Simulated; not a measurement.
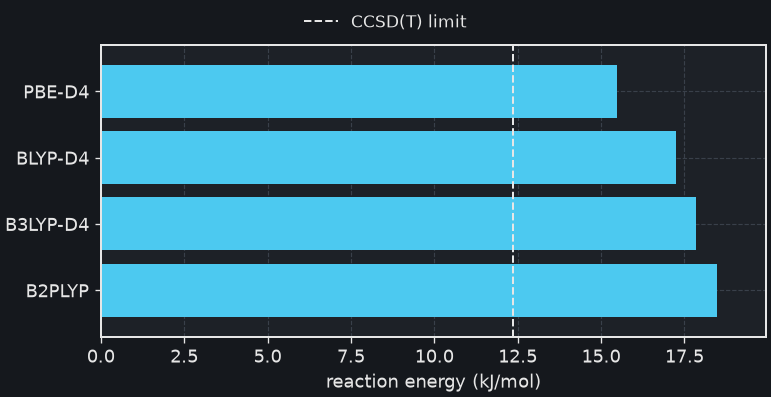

Electronic reaction energy of CH₅AlBN (B[N]1[CH2][AlH]1) + Si₂NH₇ ([SiH3]N[SiH3]) → BSi₂NH₈ (BN([SiH3])[SiH3]) + CH₄AlN ([CH2]1[NH][AlH]1) (SMILES in brackets) at several levels (functionals in def2-TZVPP unless a basis is named), isolated molecules at PBE0-D4 triple-zeta geometries, minima by their frequencies, no zero-point or thermal terms. The line is frozen-core CCSD(T) at the basis limit (MP2 extrapolated from triple and quadruple zeta, plus CCSD(T) less MP2 in a smaller set). B2PLYP holds a correlation term that converges slowly with the basis, so part of the distance to the limit is basis error. No dispersion term is added to B2PLYP.

What range do the values span, the line included?

From 12.3 kJ/mol (CCSD(T) limit) to 18.5 kJ/mol (B2PLYP).

Give the values.

```
        level  kJ/mol  less CCSD(T) limit
       PBE-D4    15.5                 3.1
      BLYP-D4    17.2                 4.9
     B3LYP-D4    17.9                 5.5
       B2PLYP    18.5                 6.1
CCSD(T) limit    12.3                 0.0
```
